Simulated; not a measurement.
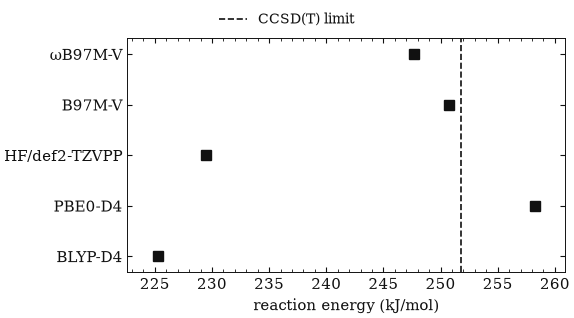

Electronic reaction energy of C₃H₉ClSi (C[Si](C)(C)Cl) → C₂H₆ (CC) + CH₃ClSi (C[Si]Cl) [singlet] (SMILES in brackets) at several levels (functionals in def2-TZVPP unless a basis is named), isolated molecules at PBE0-D4 triple-zeta geometries, minima by their frequencies, no zero-point or thermal terms. The line is frozen-core CCSD(T) at the basis limit (MP2 extrapolated from triple and quadruple zeta, plus CCSD(T) less MP2 in a smaller set). The limit lies 5.6 kJ/mol from CCSD(T)/def2-TZVPP, so the line itself is uncertain by a part of that.

Question: Which level comes closest to the line (CCSD(T) limit), and which misses most?

Answer: Closest B97M-V (250.7 kJ/mol), against 251.8 kJ/mol; farthest BLYP-D4 (225.2 kJ/mol).

Question: Give the values.

Answer:
| level | kJ/mol | less CCSD(T) limit |
| --- | --- | --- |
| ωB97M-V | 247.7 | −4.2 |
| B97M-V | 250.7 | −1.1 |
| HF/def2-TZVPP | 229.5 | −22.3 |
| PBE0-D4 | 258.3 | 6.4 |
| BLYP-D4 | 225.2 | −26.6 |
| CCSD(T) limit | 251.8 | 0.0 |
